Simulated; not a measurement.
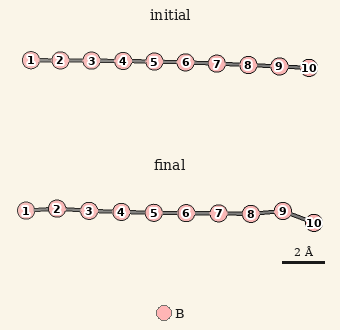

The structure of B10 (coarse preliminary run) before (top) and after (bottom) a relaxation, at one scale.

Style: ball-and-stick. Shown at a tilt.

The start comes from a force field.

All numbers below come from RKS PBE-D4/def2-SVP. Settings: force threshold 0.03 eV/Å; at most 200 steps.

> Describe what moved and what it gained.

The largest moves after the best rigid fit, 0.36 Å, are those of B1 and B10. Some distances before and after: B1–B2 1.430 → 1.627 Å, B5–B6 1.508 → 1.569 Å, B4–B5 1.515 → 1.570 Å, B2–B3 1.505 → 1.555 Å. Among the angles between lasting bonds that change: B8–B9–B10 179.9° → 153.2°, B7–B8–B9 179.5° → 173.7°. Over 9 accepted moves (10 points after the start) the energy falls by 1.238 eV. The largest force component goes from 4.3 to 0.026 eV/Å. The line search rejected the trial step at point 8 of the run, counted from 0.

Run time: a run of the calculation behind this (10 atoms in its input) needed 2.5 min of wall time on 4 threads of Arm Neoverse V2. The host was shared, so the time is rough. The program was a development build.
